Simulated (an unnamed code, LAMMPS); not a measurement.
# A ladder of settings on ionic liquid EMIM+ FSI- with water at 400 K (93 atoms), part 3 of 4

Aim: see how far forces, energy, pressure and gap of ionic liquid EMIM+ FSI- with water at 400 K (93 atoms) move when the settings change, and what each change costs. A setting counts as converged where the r.m.s. difference of forces stays under 1 % of the r.m.s. force.

unnamed code; Kohn-Sham DFT, PBE+D4, PAW (set soft_2), plane waves.

The cell: 18 C, 9 N, 39 H, 6 S, 15 O and 6 F. The network of contacts between molecules at the start is that of the classical potential that made the cell. The density was typed from a rule of thumb and may lie off the real one at this temperature. The Brillouin zone is sampled at Γ only, in a cell whose shortest periodic width is 10 Å.

So far. Step 7 (Cutoff 350 eV): Forces differ from the reference by 18 meV/Å r.m.s., 1.5 % of their size, over a tolerance of 1 %; the energy by +36 meV/atom and the pressure by +0.10 GPa. Step 8 (Functional PBE0+D4): Forces differ from the reference by 416 meV/Å r.m.s., 34 % of their size; the pressure by -3.6 GPa and the gap by +2.7 eV. It took 2 min and 20 cycles; the reference's time can't be set against it, since the two runs asked for unlike analyses.

### Step 9. R2SCAN+rVV10 (500 eV)

The model changes to r2SCAN+rVV10: the semilocal functional is swapped along with the treatment of dispersion, so the differences belong to both. Besides, the cutoff goes from 420 to 500 eV.

This step: Kohn-Sham DFT, r2SCAN+rVV10, PAW (set soft_2), plane waves (unnamed code).

File input.yaml:

```yaml
crystal:
  lattice:
    - [10.30994, 0.0, 0.0]
    - [0.0, 10.30994, 0.0]
    - [0.0, 0.0, 10.30994]
  atoms:
    [... the 93 atom lines of step 3 ...]
kpoints:
  mp_grid: { grid: [1, 1, 1] }
hamiltonian:
  xc: r2scan
  dispersion: rvv10
scf:
  occupations: { method: fermi_dirac, width: 0.025 }
output:
  forces: true
  stress: true
  populations: true
  dos:
    method: { smearing: { sigma: 0.15 } }
    de: 0.1
    projected: { site_lists: { C: [C], F: [F], H: [H], "N": ["N"], O: [O] } }
  eigenvalues: true
```

Command:

```bash
$ dft run input.yaml --threads 4 --pin off --max-ram 8192MiB --backend cpu --events-out ev --progress --plain --runs-dir out
```

Numbers of over 12 decimals in the logs are rounded to 6 here.

Output:

```text
[...]
Crystal: 93 atoms, lattice volume = 1095.894 Å³
Basis set: ecut = 500 eV, 27825 PW (Γ), exchange–correlation on 360×360×360 points (64 copies of the dense FFT grid, shifted against one another)
Bands: 255, of which v1, the nominal top of the filled ones, is band 162 counted from 1 (161 counted from 0)
Symmetry: 1 space group operations
[...]
k-points: 1
[...]
rVV10 density: all electrons in the spheres
[...]
SCF iter   1: F=—  HF=-27406.576442 eV  |F-HF|=—  |Δ(HF+E_count)|=         —  Δρ=8.74e-3  dr2=9.66e-1  dr2_τ=8.62e0  ethr=1.77e-3  ⟨swp⟩=7.0  Hψ=1252  notcnv=0  defer=33
[...]
SCF iter   9: F=—  HF=-27406.121551 eV  |F-HF|=—  |Δ(HF+E_count)|=   2.51e-6  Δρ=5.47e-6  dr2=3.50e-7  dr2_τ=4.36e-8  ethr=7.42e-10  ⟨swp⟩=2.0  Hψ=320  notcnv=0  defer=89
SCF iter  10: F=-27406.121551 eV  HF=-27406.121551 eV  |F-HF|=7.20e-8  |Δ(HF+E_count)|=   3.72e-7  Δρ=2.51e-6  dr2=7.07e-8  dr2_τ=9.15e-9  ethr=3.09e-11  ⟨swp⟩=15.0  Hψ=1640  notcnv=0
SCF 1 converged in 10 iterations: F = -27406.121551 eV  dr2 = 7.07e-8
[...]
SCF converged after 10 iterations
Free energy (F): -27406.121551 eV
[...]
Internal energy: -27406.121551 eV  (E = F + TS)
E sigma→0 (E₀):  -27406.121551 eV
Fermi energy:    1.585458 eV
[...]
Σ components = -27406.121551   (vs F -27406.121551, Δ=0.00e0)
--- Forces (eV/Å), atoms counted from 1 ---
  atom   1  C      0.77011034     0.01413247    -2.35917076
  atom   2  C     -1.18316202    -1.39219701     2.39336022
  atom   3  N      0.57353389     2.81076547     0.41128868
  atom   4  C     -0.85665456    -1.20033785     0.47574831
[...]
atom  93  H     -1.43125787     0.75652987     0.53066679
  max |Σ_I F_I| component: 1.38e-4 eV/Å
--- Stress (GPa, compression-positive) ---
        1.492686      -0.251107       1.596587
       -0.251108      -0.141291      -0.130467
        1.596587      -0.130468       1.386710
  P = ⅓ Tr σ = 0.9127 GPa (9.127 kbar)
--- Band table (eV) ---
[...]
--- Löwdin populations: 93 sites ---
  site symbol       q [e]
     0      C      4.4720
     1      C      4.1905
     2      N      4.9577
[...]
92      H      0.6031
  spilling = 0.017388 (of n_electrons = 324.000000)
```

Run time: 1.8 min. Hardware: 4 threads of Intel Xeon Platinum 8488C (Sapphire Rapids), shared host; peak memory 4.1 GiB.

Keys that differ from the reference: hamiltonian.dispersion = "rvv10" and hamiltonian.xc = "r2scan".

Forces differ from the reference by 249 meV/Å r.m.s., 20 % of their size; the pressure by -2.4 GPa and the gap by +0.51 eV. It took 1.8 min and 10 cycles; the reference's time can't be set against it, since the two runs asked for unlike analyses.

### Step 10. Another setting: crystal.symmetry.detect = false and total_charge = 1

Changed here: crystal.symmetry.detect = false and total_charge = 1.

This step: Kohn-Sham DFT, PBE+D4, PAW (set soft_2), plane waves (unnamed code).

Edit input.yaml of step 9 so:

```diff
@@ -7,2 +7,3 @@
     [... the 93 atom lines of step 3 ...]
+  symmetry: { detect: false }
 kpoints:
@@ -10,4 +11,4 @@
 hamiltonian:
-  xc: r2scan
-  dispersion: rvv10
+  xc: pbe
+  dispersion: d4
 scf:
@@ -17,5 +18,5 @@
   stress: true
-  populations: true
+  populations: intrinsic
   dos:
-    method: { smearing: { sigma: 0.15 } }
+    method: { smearing: { sigma: 0.08 } }
     de: 0.1
@@ -23 +24,2 @@
   eigenvalues: true
+total_charge: 1
```

Output:

```text
[...]
Crystal: 93 atoms, lattice volume = 1095.894 Å³
Basis set: ecut = 420 eV, 21367 PW (Γ), exchange–correlation on 144×144×144 points (8 copies of the dense FFT grid, shifted against one another)
Bands: 255, of which v1, the nominal top of the filled ones, is band 162 counted from 1 (161 counted from 0)
Symmetry: 1 space group operations
k-points: 1
[...]
SCF iter   1: F=—  HF=-27358.146849 eV  |F-HF|=—  |Δ(HF+E_count)|=         —  Δρ=2.19e-2  dr2=7.78e0  ethr=1.77e-3  ⟨swp⟩=6.0  Hψ=1222  notcnv=0  defer=21
[...]
SCF iter  35: F=—  HF=-27357.394467 eV  |F-HF|=—  |Δ(HF+E_count)|=   1.08e-8  Δρ=5.48e-6  dr2=4.47e-7  ethr=2.31e-10  ⟨swp⟩=2.0  Hψ=248  notcnv=0  defer=89
SCF iter  36: F=-27357.394467 eV  HF=-27357.394467 eV  |F-HF|=4.89e-8  |Δ(HF+E_count)|=   4.34e-9  Δρ=2.14e-6  dr2=6.47e-8  ethr=3.10e-11  ⟨swp⟩=13.0  Hψ=1562  notcnv=0
SCF 1 converged in 36 iterations: F = -27357.394467 eV  dr2 = 6.47e-8
[...]
SCF converged after 36 iterations
Free energy (F): -27357.394467 eV
[...]
Internal energy: -27357.323958 eV  (E = F + TS)
E sigma→0 (E₀):  -27357.359212 eV
Entropy (-TS):   -0.070509 eV (-0.758 meV/atom)
Fermi energy:    -0.766771 eV
[...]
Σ components = -27357.394467   (vs F -27357.394467, Δ=0.00e0)
--- Forces (eV/Å), atoms counted from 1 ---
  atom   1  C      0.81933376    -0.01861830    -2.46214310
  atom   2  C     -1.19427331    -1.22000712     2.47792563
  atom   3  N      0.39265383     2.59959062     0.19486435
  atom   4  C     -1.18398879    -1.38866274     0.43074350
[...]
atom  93  H     -0.95087290     0.57335700     0.23853391
  max |Σ_I F_I| component: 1.37e-4 eV/Å
--- Stress (GPa, compression-positive) ---
        4.011893       0.040094       1.651134
        0.040094       2.698647      -0.043670
        1.651133      -0.043671       3.878582
  P = ⅓ Tr σ = 3.5297 GPa (35.297 kbar)
--- Band table (eV) ---
[...]
--- intrinsic populations: 93 sites ---
  site symbol       q [e]
     0      C      4.5474
     1      C      4.2692
     2      N      4.9867
[...]
92      H      0.6124
  spilling = 0.000000 (of n_electrons = 323.000000)
```

It took 14 s on 4 threads; peak memory 1.3 GiB; 49 s of CPU time.

Forces differ from the reference by 96 meV/Å r.m.s., 7.7 % of their size. It took 14 s and 36 cycles; the reference's time can't be set against it, since the two runs asked for unlike analyses.

### Step 11. The ladder side by side

Differences are against the plane-wave reference (Kohn-Sham DFT, PBE+D4, PAW (set soft_2), plane waves), whose r.m.s. force component is 1.24 eV/Å. Energies are set beside the reference only for runs with its functional, potentials and electron count. The program adds a Pulay correction for the finite basis to its stress, so pressure follows the cutoff otherwise than in a code without one. Times are for 4 threads of Intel Xeon Platinum 8488C (Sapphire Rapids), shared host. The reference's time includes ELF and grids, which some other runs skip.

| run | Δ force, r.m.s. (meV/Å) | share of r.m.s. force (%) | Δ energy (meV/atom) | Δ pressure (GPa) | Δ gap (eV) | cycles | time | host memory (GiB) |
| --- | --- | --- | --- | --- | --- | --- | --- | --- |
| reference | - | - | - | - | - | 10 | 8 s | 1.3 |
| support functions medium | 5.83 | 0.471 | -4.79 | -0.0223 | 1.0e-4 | 15 | 1.9 min | 2.7 |
| functional PBEsol+D4 | 147 | 11.9 | - | -0.970 | -0.0051 | 10 | 9.4 s | 1.3 |
| accuracy high | 0.016 | 0.0013 | 0 | 0 | 0 | 13 | 12 s | 1.4 |
| cutoff 350 eV | 18.4 | 1.49 | 36.4 | 0.100 | 0.0046 | 10 | 7.8 s | 1.0 |
| functional PBE0+D4 | 416 | 33.6 | - | -3.63 | 2.74 | 20 | 2 min | 2.5 |
| r2SCAN+rVV10 (500 eV) | 249 | 20.1 | - | -2.41 | 0.515 | 10 | 1.8 min | 4.1 |
| crystal.symmetry.detect = false and total_charge = 1 | 95.5 | 7.72 | - | - | - | 36 | 14 s | 1.3 |

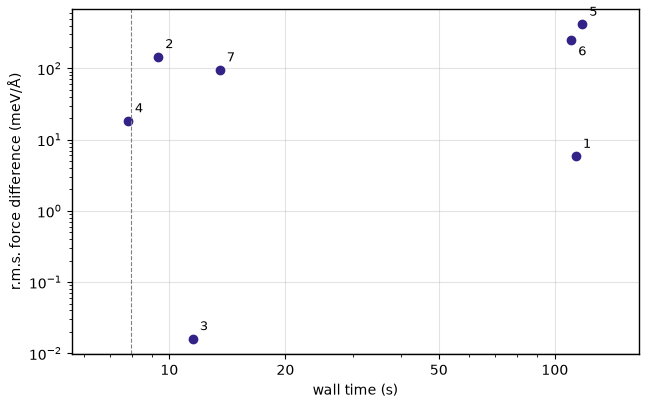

Force difference from the reference against wall time; the dashed line marks the reference's time. Points: 1 support functions medium; 2 functional PBEsol+D4; 3 accuracy high; 4 cutoff 350 eV; 5 functional PBE0+D4; 6 r2SCAN+rVV10 (500 eV); 7 crystal.symmetry.detect = false and total_charge = 1.

### Step 12. What the reference run shows

The comparisons rest on this run, so its electronic structure is set out here.

Length of the force by element:

| element | coordination | atoms | mean length of the force (eV/Å) | spread | least | most |
| --- | --- | --- | --- | --- | --- | --- |
| C | all | 18 | 2.45 | 1.23 | 0.394 | 6.39 |
| F | all | 6 | 1.86 | 1.33 | 0.469 | 4.24 |
| H | all | 39 | 1.18 | 0.578 | 0.279 | 2.19 |
| N | all | 9 | 2.43 | 0.812 | 1.30 | 3.96 |
| O | all | 15 | 1.36 | 0.853 | 0.315 | 2.80 |
| S | all | 6 | 3.68 | 1.51 | 1.85 | 5.98 |

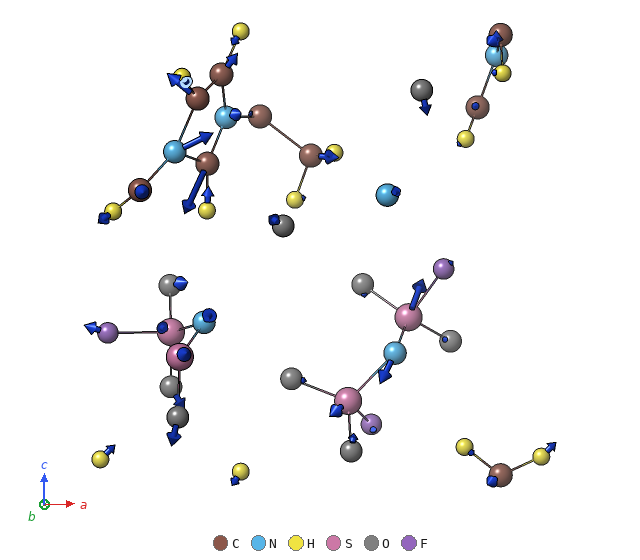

Forces as arrows; the longest in the cell is 6.39 eV/Å. Drawn is a slice 4 Å thick, seen along the normal of the ac plane. Bonds to atoms that aren't drawn are left out.

Löwdin charges by element (they lack the spilled electrons, 0.061 e an atom on average):

| element | coordination | atoms | mean charge (e) | spread | least | most |
| --- | --- | --- | --- | --- | --- | --- |
| C | all | 18 | -0.167 | 0.182 | -0.477 | 0.116 |
| F | all | 6 | -0.404 | 0.0114 | -0.419 | -0.383 |
| H | all | 39 | 0.248 | 0.0596 | 0.175 | 0.389 |
| N | all | 9 | -0.238 | 0.426 | -0.849 | 0.0822 |
| O | all | 15 | -0.729 | 0.0177 | -0.768 | -0.698 |
| S | all | 6 | 2.41 | 0.0425 | 2.35 | 2.49 |

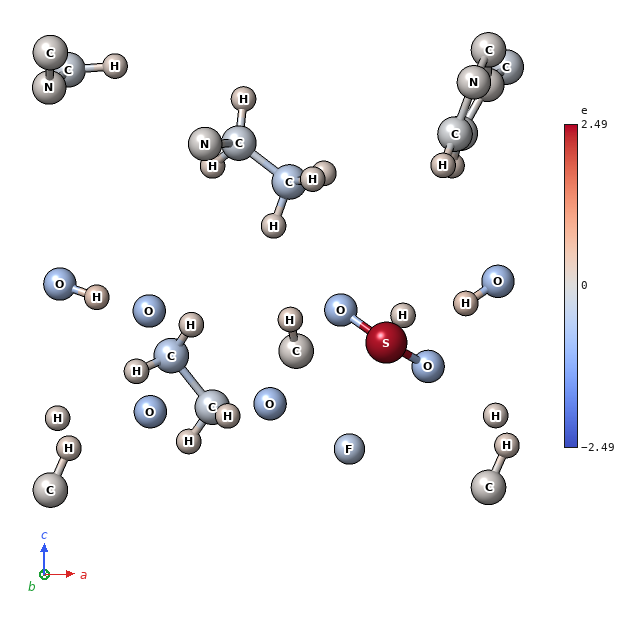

Atoms coloured by Löwdin charge. Drawn is a slice 4 Å thick, seen along the normal of the ac plane. Bonds to atoms that aren't drawn are left out.

States in the cell by windows of 1 eV, zero at the Fermi level; the larger projections on atomic orbitals stand beside the total:

| from (eV) | to (eV) | total | O p | C p | H s | N p | F p |
| --- | --- | --- | --- | --- | --- | --- | --- |
| -10 | -9 | 14.8 | 3.0 | 3.1 | 1.6 | 2.2 | 1.1 |
| -9 | -8 | 29.9 | 6.2 | 7.1 | 3.5 | 3.9 | 4.1 |
| -8 | -7 | 32.1 | 4.4 | 10.2 | 4.9 | 3.4 | 5.9 |
| -7 | -6 | 25.9 | 6.0 | 5.2 | 2.4 | 1.9 | 8.6 |
| -6 | -5 | 30.8 | 9.1 | 9.4 | 4.9 | 2.3 | 2.8 |
| -5 | -4 | 24.3 | 12.0 | 3.6 | 2.1 | 2.9 | 2.1 |
| -4 | -3 | 29.6 | 18.2 | 3.1 | 0.9 | 4.5 | 1.6 |
| -3 | -2 | 17.7 | 10.4 | 4.2 | 0.1 | 2.5 | 0.2 |
| -2 | -1 | 2.0 | 2.0 | 0.0 | 0.0 | 0.0 | 0.0 |
| -1 | 1 | 0.0 | 0.0 | 0.0 | 0.0 | 0.0 | 0.0 |
| 1 | 2 | 4.0 | 0.0 | 2.1 | 0.2 | 1.3 | 0.0 |
| 2 | 3 | 8.1 | 0.3 | 3.9 | 0.7 | 1.2 | 0.1 |
| 3 | 4 | 16.2 | 2.2 | 2.2 | 1.7 | 0.9 | 0.7 |
| 4 | 5 | 19.2 | 1.2 | 2.0 | 4.2 | 0.5 | 0.3 |

The curve was stored every 0.10 eV, coarse against its broadening of 0.08 eV, so these counts are rough.

Between -26 and -10 eV lie 105 more states.

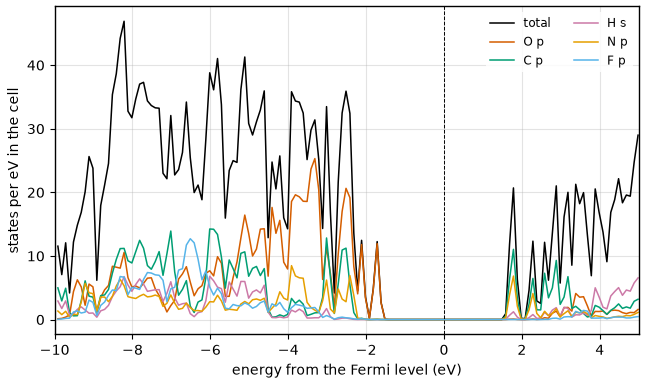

Total and projected density of states, with the broadening of the input.

Not all projections were asked for or kept, so they needn't add up to the total.

The levels nearest the highest filled one (over half full), pooled over k-points and spins:

| level less the highest filled one (eV) | occupation |
| --- | --- |
| -0.806 | 2 |
| -0.755 | 2 |
| -0.675 | 2 |
| -0.648 | 2 |
| -0.390 | 2 |
| 0 | 2 |
| 3.46 | 0 |
| 3.53 | 0 |
| 4.00 | 0 |
| 4.33 | 0 |
| 4.56 | 0 |
| 4.61 | 0 |

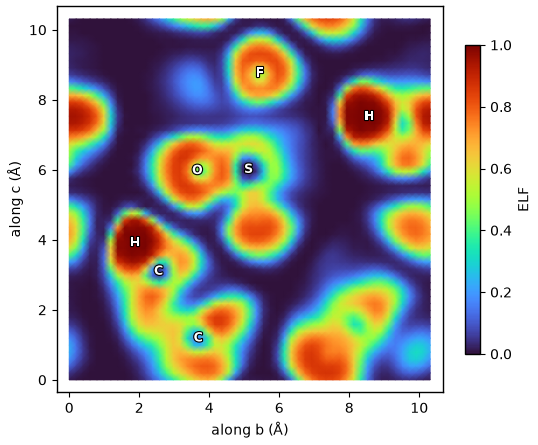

ELF in the bc plane at fractional x = 0.546, with atoms of C and H and F and S and O within 0.2 Å of it. It is the smooth field of the valence electrons, not physical close to the nuclei. The map starts off the cell's origin, so that atoms lie inside it.

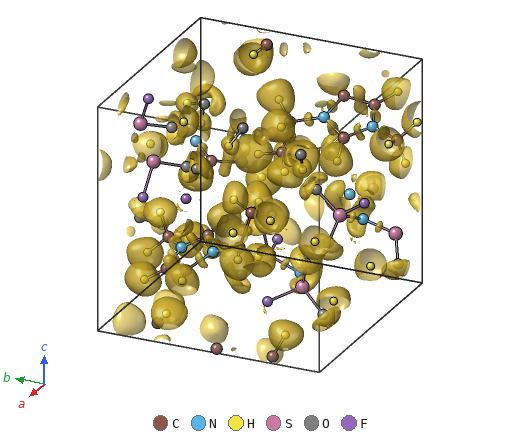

Surface of ELF = 0.85. Bonds to atoms that aren't drawn are left out.

[end of part 3 of 4]

[Logs are printed without paths, hosts, clocks, repeated set-up lines and the standing remarks that a program may print on its own settings, such as how far it seeks lower states.]

[Hosts, paths, dates, database ids (printed as entryN), source tags and the programs' standing remarks are cut or masked in the printed files.]
